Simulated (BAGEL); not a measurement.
**HF/6-31G(d) (density fitting with qzvpp-jkfit, spherical functions) run of C3H4F2 (SMILES C=CC(F)F)**

Aim: the vertical singlet–triplet gap of C3H4F2 at HF/6-31G* (density fitting with qzvpp-jkfit, spherical functions), from 2 runs. 

The results are computed with BAGEL 1.2.2.

2 further runs of the same task are left out: 2 set aside as unsound or not needed.

### 1 Starting point

C3H4F2: 9 atoms, total charge 0, spin state singlet. SMILES: `C=CC(F)F`. The coordinates come from a PBE0-D4/def2-TZVP relaxation. This is one conformer, not always the lowest.

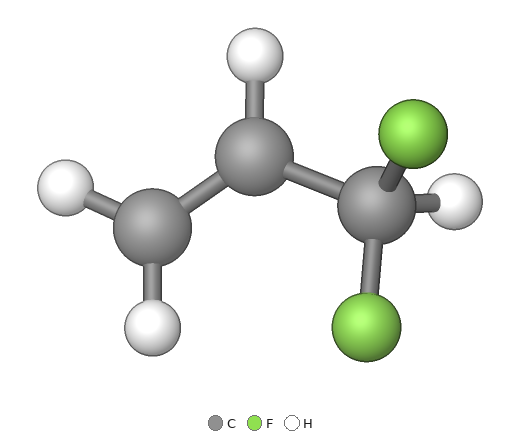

The structure, seen from a chosen angle (carbon grey, fluorine green, hydrogen white).

### 2 The energy at HF/6-31G(d) (density fitting with qzvpp-jkfit, spherical functions)

Input file hf.json:

```json
{ "bagel": [

{
  "title": "molecule",
  "basis": "6-31gs.json",
  "df_basis": "qzvpp-jkfit",
  "angstrom": "true",
  "geometry": [
    { "atom": "C", "xyz": [   -0.521900,   -0.520600,   -1.183700 ] },
    { "atom": "C", "xyz": [    0.228000,   -0.538200,   -0.095400 ] },
    { "atom": "C", "xyz": [    0.252000,    0.558900,    0.913000 ] },
    { "atom": "F", "xyz": [   -0.462400,    1.634000,    0.503400 ] },
    { "atom": "F", "xyz": [    1.535300,    0.972500,    1.112300 ] },
    { "atom": "H", "xyz": [   -1.169700,    0.318600,   -1.407000 ] },
    { "atom": "H", "xyz": [   -0.507700,   -1.345300,   -1.885700 ] },
    { "atom": "H", "xyz": [    0.877500,   -1.376400,    0.137500 ] },
    { "atom": "H", "xyz": [   -0.142500,    0.250400,    1.888600 ] }
  ]
},
{ "title": "hf" },
{ "title": "print", "file": "orbitals.molden", "orbitals": "true" }

]}
```

The basis set 6-31G* is read from a file made from the Basis Set Exchange's data (not shown).

On the command line:

```
$ BAGEL_NUM_THREADS=1 BAGEL hf.json > hf.out
```

What it wrote:

```text
* using 1 threads per process

  ===============================================================
  ===============================================================

  *** Geometry ***

  { "atom" : "C", "xyz" : [     -0.986248,     -0.983791,     -2.236869 ] },
  { "atom" : "C", "xyz" : [      0.430858,     -1.017051,     -0.180280 ] },
  { "atom" : "C", "xyz" : [      0.476211,      1.056168,      1.725320 ] },
  { "atom" : "F", "xyz" : [     -0.873809,      3.087812,      0.951288 ] },
  { "atom" : "F", "xyz" : [      2.901297,      1.837759,      2.101942 ] },
  { "atom" : "H", "xyz" : [     -2.210413,      0.602067,     -2.658845 ] },
  { "atom" : "H", "xyz" : [     -0.959414,     -2.542249,     -3.563457 ] },
  { "atom" : "H", "xyz" : [      1.658235,     -2.601019,      0.259837 ] },
  { "atom" : "H", "xyz" : [     -0.269286,      0.473187,      3.568937 ] },

  Number of auxiliary basis functions:      451

  Since a DF basis is specified, we compute 2- and 3-index integrals:
    o Being stored without compression. Storage requirement is 0.022 GB

  Number of basis functions:       78
  Number of electrons      :       40

    * METHOD: MOLECULE                             0.20

  *** RHF ***

  === Nuclear Repulsion ===
   176.6594452947

      * DIIS with orbital gradients will be used.

  === RHF iteration (6-31gs.json) ===
      0       -314.57938957          0.02113300           0.04
      1       -314.72167265          0.01234929           0.04
      2       -314.77662990          0.00178386           0.04
      3       -314.77832652          0.00048807           0.04
      4       -314.77843718          0.00009718           0.04
      5       -314.77844552          0.00004020           0.04
      6       -314.77844654          0.00001603           0.04
      7       -314.77844678          0.00000317           0.04
      8       -314.77844679          0.00000149           0.04
      9       -314.77844679          0.00000055           0.04
     10       -314.77844679          0.00000021           0.04
     11       -314.77844679          0.00000009           0.04
     12       -314.77844679          0.00000003           0.04
     13       -314.77844679          0.00000001           0.04
     14       -314.77844679          0.00000000           0.04
    * SCF iteration converged.

    * Permanent dipole moment:
           (    0.379162,     0.833421,     0.076323) a.u.

    * METHOD: HF                                   0.74

    * METHOD: PRINT                                0.02

  ===============================================================
```

Wall time 1.1 s (1 thread of Arm Neoverse V1, shared host); peak memory 0.1 GiB.

### 3 The triplet, same level

Input file input.json:

```json
{ "bagel": [

{
  "title": "molecule",
  "basis": "6-31gs.json",
  "df_basis": "qzvpp-jkfit",
  "angstrom": true,
  "geometry": [
    { "atom": "C", "xyz": [      -0.521900,      -0.520600,      -1.183700 ] },
    { "atom": "C", "xyz": [       0.228000,      -0.538200,      -0.095400 ] },
    { "atom": "C", "xyz": [       0.252000,       0.558900,       0.913000 ] },
    { "atom": "F", "xyz": [      -0.462400,       1.634000,       0.503400 ] },
    { "atom": "F", "xyz": [       1.535300,       0.972500,       1.112300 ] },
    { "atom": "H", "xyz": [      -1.169700,       0.318600,      -1.407000 ] },
    { "atom": "H", "xyz": [      -0.507700,      -1.345300,      -1.885700 ] },
    { "atom": "H", "xyz": [       0.877500,      -1.376400,       0.137500 ] },
    { "atom": "H", "xyz": [      -0.142500,       0.250400,       1.888600 ] }
  ]
},

{
  "title": "uhf",
  "nopen": 2
},

{
  "title": "print",
  "file": "orbitals.molden",
  "orbitals": true
}

]}
```

The basis set 6-31G* is read from a file made from the Basis Set Exchange's data (not shown).

On the command line:

```
$ BAGEL_NUM_THREADS=1 BAGEL input.json > input.out
```

What it wrote:

```text
* using 1 threads per process

  ===============================================================
  ===============================================================

  *** Geometry ***

  { "atom" : "C", "xyz" : [     -0.986248,     -0.983791,     -2.236869 ] },
  { "atom" : "C", "xyz" : [      0.430858,     -1.017051,     -0.180280 ] },
  { "atom" : "C", "xyz" : [      0.476211,      1.056168,      1.725320 ] },
  { "atom" : "F", "xyz" : [     -0.873809,      3.087812,      0.951288 ] },
  { "atom" : "F", "xyz" : [      2.901297,      1.837759,      2.101942 ] },
  { "atom" : "H", "xyz" : [     -2.210413,      0.602067,     -2.658845 ] },
  { "atom" : "H", "xyz" : [     -0.959414,     -2.542249,     -3.563457 ] },
  { "atom" : "H", "xyz" : [      1.658235,     -2.601019,      0.259837 ] },
  { "atom" : "H", "xyz" : [     -0.269286,      0.473187,      3.568937 ] },

  Number of auxiliary basis functions:      451

  Since a DF basis is specified, we compute 2- and 3-index integrals:
    o Being stored without compression. Storage requirement is 0.022 GB

  Number of basis functions:       78
  Number of electrons      :       40

    * METHOD: MOLECULE                             0.21

  *** Open-shell HF ***

  === Nuclear Repulsion ===
   176.6594452947

      * DIIS with orbital gradients will be used.

  === UHF iteration (6-31gs.json) ===
      0       -314.39405397          0.04264382           0.11
      1       -314.57214445          0.02546812           0.11
      2       -314.62219518          0.01498352           0.11
      3       -314.64560751          0.00206820           0.11
      4       -314.64842871          0.00093987           0.11
      5       -314.64910112          0.00051235           0.11
      6       -314.64934479          0.00012656           0.11
      7       -314.64935511          0.00004781           0.11
      8       -314.64935672          0.00001847           0.11
      9       -314.64935692          0.00000888           0.11
     10       -314.64935698          0.00000424           0.11
     11       -314.64935700          0.00000200           0.11
     12       -314.64935700          0.00000105           0.11
     13       -314.64935700          0.00000060           0.11
     14       -314.64935700          0.00000029           0.11
     15       -314.64935700          0.00000014           0.11
     16       -314.64935700          0.00000005           0.11
     17       -314.64935700          0.00000002           0.11
     18       -314.64935700          0.00000001           0.11
     19       -314.64935700          0.00000001           0.11
    * SCF iteration converged.

    * S^2 (UHF) is 2.0198

    * Permanent dipole moment:
           (    0.323889,     0.857806,     0.017387) a.u.

    * METHOD: UHF                                  2.31

    * METHOD: PRINT                                0.02

  ===============================================================
```

Run time: 2.7 s. Hardware: 1 thread of Arm Neoverse V1, shared host; peak memory 0.1 GiB.

### 4 Summary of results

Level: HF/6-31G* (density fitting with qzvpp-jkfit, spherical functions).

| quantity | value |
| --- | --- |
| singlet: total energy | -314.77845 Eh |
| singlet: dipole moment | 2.34 D |
| singlet: HOMO energy | -10.73 eV |
| singlet: LUMO energy | 4.19 eV |
| singlet: HOMO–LUMO gap | 14.92 eV |
| triplet: total energy | -314.64936 Eh |
| triplet: dipole moment | 2.33 D |
| triplet: ⟨S²⟩ | 2.020 |
| vertical energy of the triplet above the singlet | 3.513 eV |

What this shows: At this shape the triplet lies 3.51 eV (339 kJ/mol) above the singlet.
